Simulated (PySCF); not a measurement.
## Electronic structure of C6H13BSi in real space

The calculation's input:

```
{"job": {"kind": "nmr", "xc": "PBE0", "basis": "pcSseg-1"}, "charge": 0, "multiplicity": 1}
C      1.367610     2.555447     1.221072
C      1.045377     1.402740     1.214225
C      0.652140     0.009642     1.171353
C      0.245803    -0.407393    -0.257206
C      1.500889    -0.406223    -1.139751
Si    -0.409503    -2.222994    -0.167105
B     -0.963270     0.372438    -0.864973
C     -2.086294     1.023034     0.024616
H      1.649045     3.565781     1.239468
H      1.493277    -0.600926     1.518353
H     -0.177021    -0.136658     1.868719
H      1.261649    -0.692895    -2.161274
H      1.936465     0.592513    -1.161552
H      2.258854    -1.093163    -0.760505
H     -1.583086    -2.307246     0.705925
H     -0.740146    -2.727021    -1.499270
H      0.671060    -3.033820     0.407067
H     -1.049201     0.452171    -2.033958
H     -2.204999     0.569765     1.006392
H     -3.061289     1.035860    -0.458809
H     -1.816280     2.065891     0.199298
```

Command:

```sh
OMP_NUM_THREADS=1 python probes_run.py task.json out
```

Geometry: GFN2-xTB.

Method: PySCF, PBE0/pcSseg-1, SCF density, gas phase, non-relativistic.

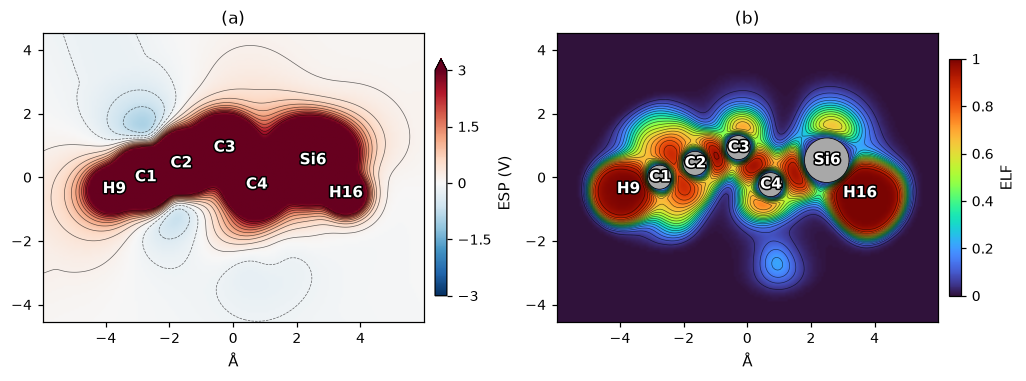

Figure 1. (a) electrostatic potential; (b) ELF on the plane of atoms C2, C3 and C4. Grey discs cover the atomic cores in the ELF map.

What do the fields say about this system?

The plane passes through C, Si and H nuclei.
C–C (1.20 Å): the ELF peaks at about 0.85 between the atoms (a multiple bond).
C–Si (1.93 Å): the ELF peaks at about 0.95 between the atoms, as expected for a shared electron pair.
C–H (1.05 Å): the ELF climbs to about 1 towards the hydrogen, as it does in any bond to H (an ordinary covalent bond to hydrogen).
Si–H (1.46 Å): the ELF climbs to about 1 towards the hydrogen.
In this plane, outside the dense part of the molecule, the potential is most negative (−0.9 V) near C1.

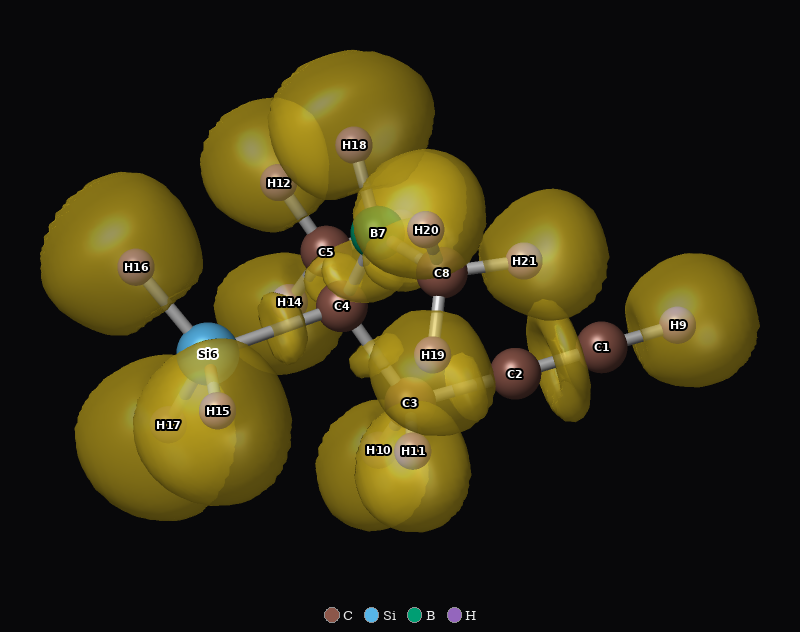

Figure 2. Isosurface of the ELF at 0.85 (yellow), seen from one side. Only the valence region is drawn (cores and ρ < 0.01 e/Å³ removed).

Identify the bonds, lone pairs and shells in this picture.

The surface consists of two regions between bonded B–C atoms (shared pairs), four regions between bonded C–C atoms (shared pairs), one region between bonded C–Si atoms (shared pairs) and 13 regions around hydrogen nuclei. Profiles from the grid: C–B (1.56 Å): the ELF peaks at about 0.95 between the atoms; localised, covalent bonding.

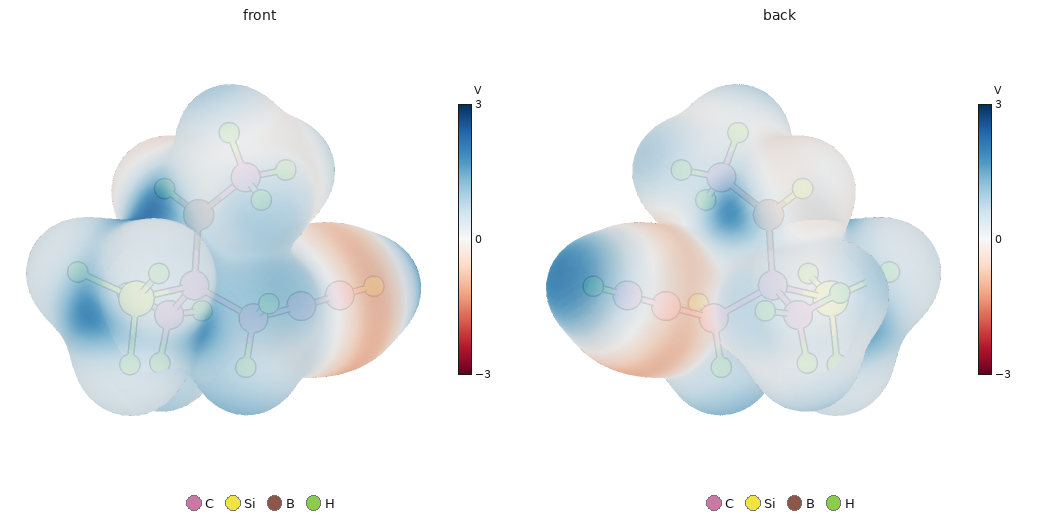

Figure 3. The electrostatic potential painted on the density surface at 0.004 e/bohr³, seen from the front and from behind; red is negative and blue positive.

Where is the surface potential most negative and most positive?

The most negative region (about −0.9 V) lies over C1 and C2, the most positive (about +2.1 V) over Si6, B7 and H9.

How polar is the molecule by this calculation?

Its dipole moment is 0.29 D.

Timing: the PBE0/pcSseg-1 NMR shielding run behind this (21 atoms in its input) needed 91 s (wall time) on one thread of Arm Neoverse N1, with a peak memory of 1 GiB. The host was shared, so the time is rough.
